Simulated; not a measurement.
# B₂H₅ (doublet): trial inputs and their diagnosis at distance B1–H4 along a hydrogen transfer = 1.392 Å

1 input is run for B₂H₅ (doublet) as typed; the log has to tell whether the result can be used and what must change.

Computed with an electronic-structure code, Gaussian basis. Level: the settings change from run to run.

**1. The system**

The geometry derives from fragments relaxed apart (PBE0/def2-TZVP) and kept rigid, so it is no stationary point. A hydrogen atom is moved between rigid fragments.

7 atoms, charge 0, spin multiplicity 2.

Atoms are counted from 1 here; the program's logs count them from 0.

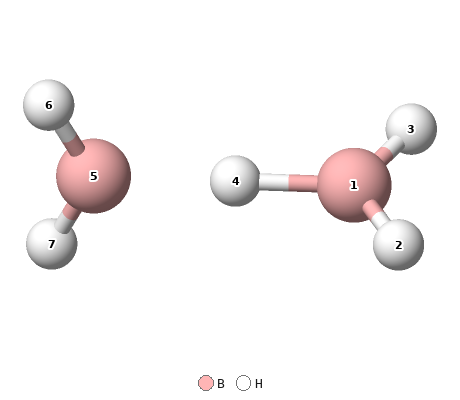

The structure; boron pink, hydrogen white; atoms are numbered from 1 in the order of the file.

**2. Input 1**

Contents of in.yaml:

```yaml
crystal:
  periodic: [false, false, false]
  atoms:
    - {symbol: B, position_ang: [-1.517674, 0.000000, 0.000000]}
    - {symbol: H, position_ang: [-2.114407, 1.033571, 0.000000]}
    - {symbol: H, position_ang: [-2.114407, -1.033571, 0.000000]}
    - {symbol: H, position_ang: [-0.125674, 0.000000, 0.000000]}
    - {symbol: B, position_ang: [1.541326, 0.000000, 0.000000]}
    - {symbol: H, position_ang: [2.050399, 0.000000, 1.077008]}
    - {symbol: H, position_ang: [2.050399, 0.000000, -1.077008]}
basis:
  gaussian: {orbitals: cc-pVDZ}
magnetization: {spin_polarized: false, initial_magnetization: 1}
correlation: {method: fic_mrcisd_q, electrons: valence, active_space: {window: {electrons: 3, orbitals: 3}, states: [{multiplicity: 2, weights: [1, 1]}], root: 2}}
accuracy: high
```

Launch:

```
$ dft run in.yaml --threads 1 --pin off --events-out ev --progress --plain --max-ram 2393MiB
```

The log of the run:

```text
Error: the active space averages no state 2, counted from zero
```

Wall time 0.03 s (1 thread of Arm Neoverse V2, shared host).

Diagnosis: The run was refused. The root asked for lies beyond the states averaged. Cure: average more states or name a lower root.

**3. Summary**

| input | level | ended | cause | time |
| --- | --- | --- | --- | --- |
| 1 | MRCISD+Q(3,3)/cc-pVDZ | refused | the root asked for lies beyond the states averaged | 0.03 s |

1 refused.
